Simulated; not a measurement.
# States layer by layer in three layers of 2H-ZrCl₂

The density of states of three layers of 2H-ZrCl₂, projected onto the atoms of each layer (PBE-D3(BJ), 18 × 18 k-points in the plane). Symbols along the top name the layers, the dashed line is the valence edge. The brightest or darkest 1 % of values share one colour.

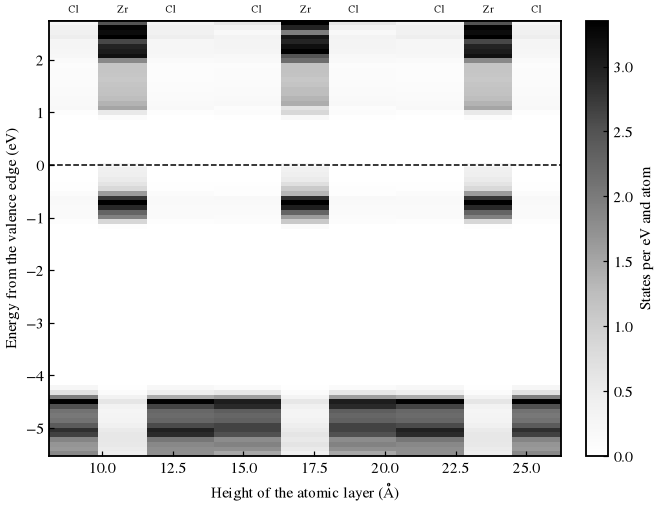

On this mesh of k-points the gap is 0.84 eV, and no layer has states in it. In the top 1 eV of the valence band the Zr layers at 10.7, 17.2 and 23.6 Å have the most states per atom (1.52 per eV), in the lowest 1 eV of the conduction band the Zr layers at 10.7, 17.2 and 23.6 Å (0.97). Only some of the empty bands were computed, so the map stops below the last of them and may lack states near its top. The sheet is a model: the run doesn't tell whether it can be made.

Cost of the run (SCF, bands and DOS, PBE-D3(BJ), ZrCl2, 9 atoms, k-mesh 18×18×1, cutoff 420 eV): 41 s of wall time on 4 threads of Intel Xeon at 2.70GHz, shared host.
